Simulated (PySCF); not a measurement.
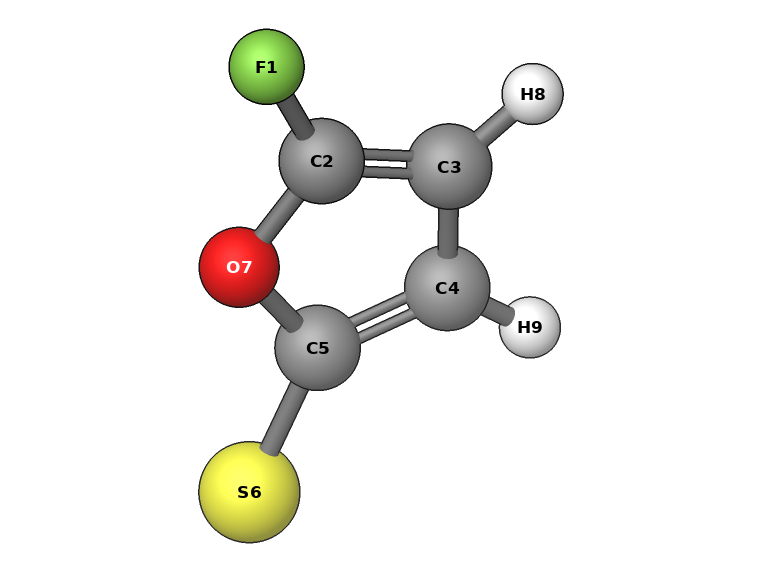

Charge −1, singlet. The computed structure is the end point of a GFN2-xTB optimisation. No frequency run is at hand to confirm it as a minimum. Method: B3LYP/pcJ-1 indirect spin-spin coupling, non-relativistic, gas phase (PySCF 2.14.0). Isotopes: 13C, 19F, 1H, 17O, 33S.

Give the spin–spin coupling constants of these pairs, with the number of bonds between them: F1/C2, C2/O7, C4/H9, C5/S6, C2/C5, C5/H9, S6/H9.

```json
{"pair": "F1, C2", "bonds apart": "1", "J (Hz)": "−326.6"}
{"pair": "C2, O7", "bonds apart": "1", "J (Hz)": "28.4"}
{"pair": "C4, H9", "bonds apart": "1", "J (Hz)": "183.1"}
{"pair": "C5, S6", "bonds apart": "1", "J (Hz)": "−36.3"}
{"pair": "C2, C5", "bonds apart": "2", "J (Hz)": "8.9"}
{"pair": "C5, H9", "bonds apart": "2", "J (Hz)": "8.0"}
{"pair": "S6, H9", "bonds apart": "3", "J (Hz)": "−0.5"}
```

Density functionals are unreliable for couplings to fluorine, so those rows may be far off.

The B3LYP/pcJ-1 indirect spin-spin coupling run behind this (9 atoms in its input) needed 58 s of wall time on one thread (processor not recorded).
